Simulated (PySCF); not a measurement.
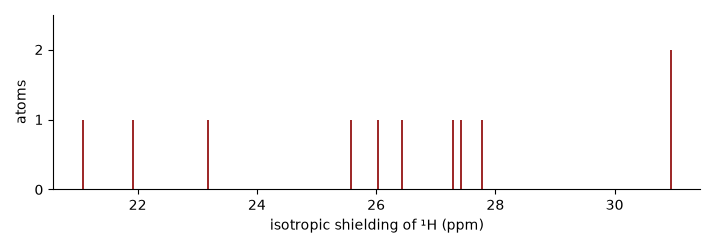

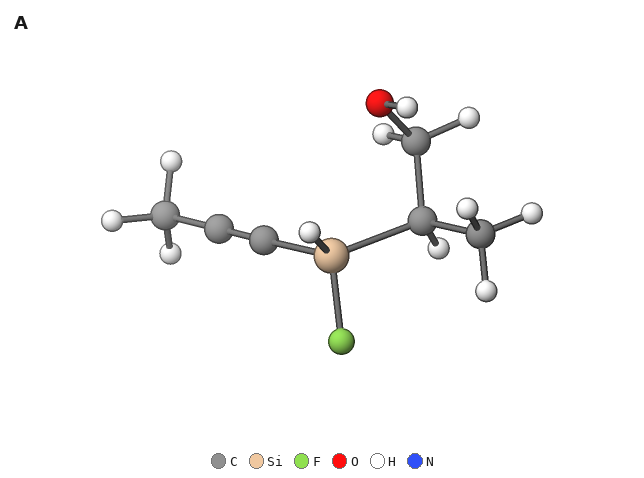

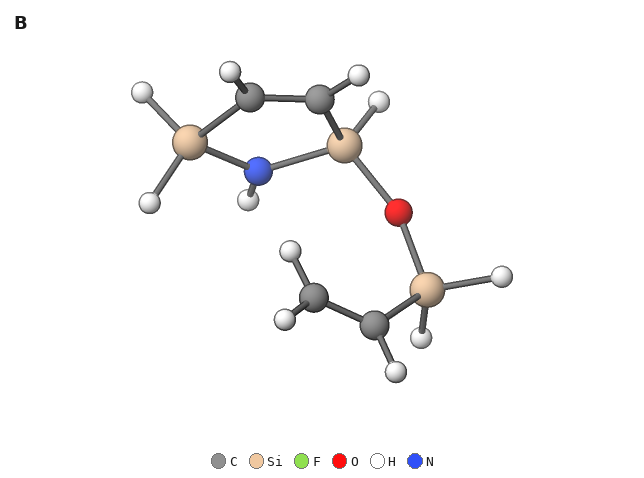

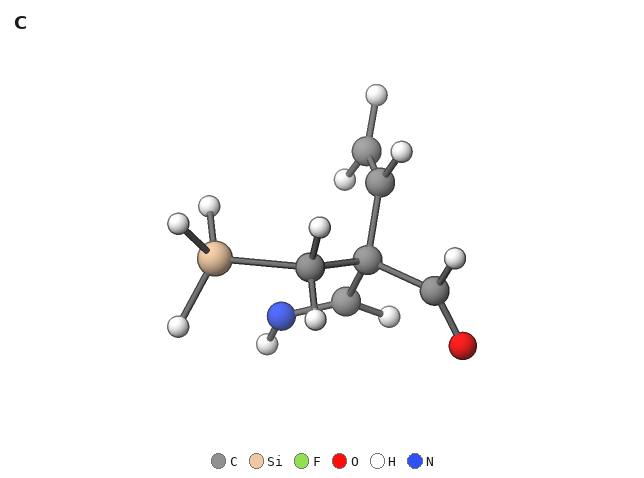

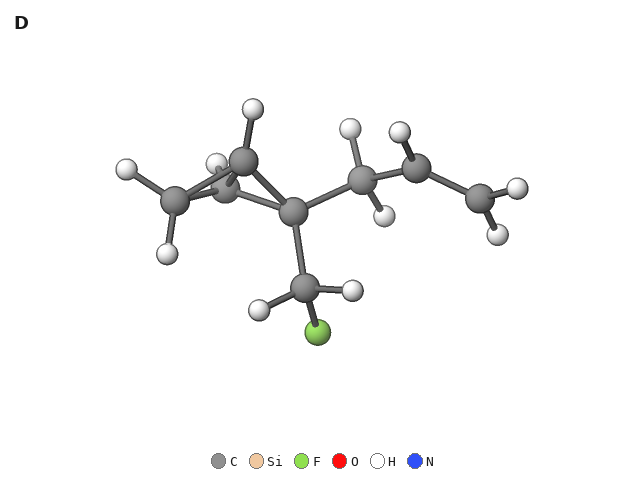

The sticks are computed shieldings of one of the molecules, for one fixed geometry (GFN2-xTB) with near-equal lines merged to their mean. Low shielding means a high chemical shift. Method: GIAO PBE0/pcSseg-1 NMR shielding, non-relativistic, gas phase (PySCF 2.14.0).

Question: Which molecule gives this pattern?

Answer: C, `[H]/N=C/[C@](C=C)(C=O)C[SiH3]`. Its 11 H atoms give lines at 21.08, 21.92, 23.18, 25.57, 26.04, 26.44, 27.29, 27.43, 27.77, 30.94 (2 atoms) ppm.

The geometry is semi-empirical. Around Si such bond lengths and angles can be off by a tenth of an ångström or more and by several degrees, and values that hang on the shape move with them.

Time and hardware: 4 timed runs behind this (PBE0/pcSseg-1 NMR shielding; inputs of 20 atoms) needed 74 to 99 s of wall time each, on one thread of Arm Neoverse N1. The hosts were shared with other jobs, which can slow a run.
